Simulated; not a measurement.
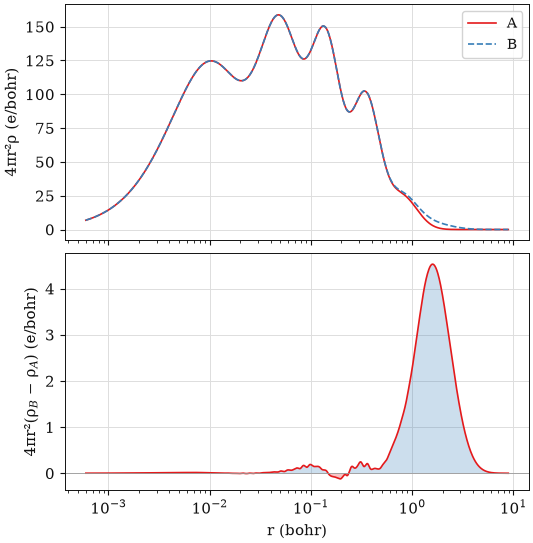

Two charge states of polonium were computed: Po⁹⁺ in [Xe] 4f14 5d7 (5d3/2: 4, 5d5/2: 3); Po⁺ in [Xe] 4f14 5d10 6s2 6p3 (6p1/2: 2, 6p3/2: 1). All numbers are computed, not measured: Dirac Kohn-Sham, LDA (Slater exchange, Perdew-Wang correlation), spin-unpolarised, spherical densities, point nucleus (the in-house radial solver).

The plot shows both radial densities and the radial density of run B less that of run A; on the logarithmic r axis, areas aren't charges.

### Which run is A and which is B? Where does the charge move?

A is Po⁹⁺ in [Xe] 4f14 5d7 (5d3/2: 4, 5d5/2: 3); B is Po⁺ in [Xe] 4f14 5d10 6s2 6p3 (6p1/2: 2, 6p3/2: 1). B holds 8.0 electrons more than A where the difference is positive (most at r = 1.6 bohr) and hardly less anywhere, a net change of +8. The energy of B less that of A is −598.4 eV.

Timing: of two timed runs behind this, the shorter took 0.18 s of wall time and the longer 0.21 s, on one thread (processor not recorded).
